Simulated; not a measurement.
# Heat capacity of KMgF₃ from its phonons

KMgF₃, cubic, space group Pm3̄m (No. 221), a = 3.992 Å. The phonons behind the curve were computed with PBEsol by linear response on a 4 × 4 × 4 mesh of wavevectors (a plane-wave cutoff of 420 eV and 8 × 8 × 8 k-points), at the computed lattice constants.

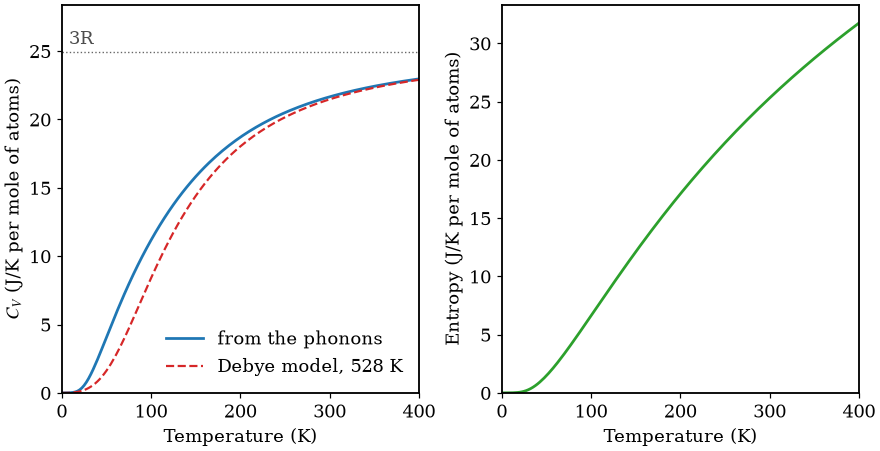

At 300 K the heat capacity is 21.7 J/K per mole of atoms, 87 % of the classical 3R = 24.9. It passes half of the classical value at 112 K. The highest phonon frequency is 552 cm⁻¹, which corresponds to 794 K: far below that temperature the stiffest modes are hardly excited. The dashed line is a Debye model with 528 K, taken from the second moment of the spectrum. It departs most near 75 K, where it is 3.2 J/K lower than the sum over the computed modes. The vibrational entropy at 300 K is 25.3 J/K per mole of atoms. All of this is harmonic, at constant volume.

Run time: 8.5 min on 4 threads of Arm Neoverse V2, shared host (DFPT phonons, PBEsol, KMgF3, 5 atoms, k-mesh 8×8×8, cutoff 420 eV, q-mesh 4×4×4).
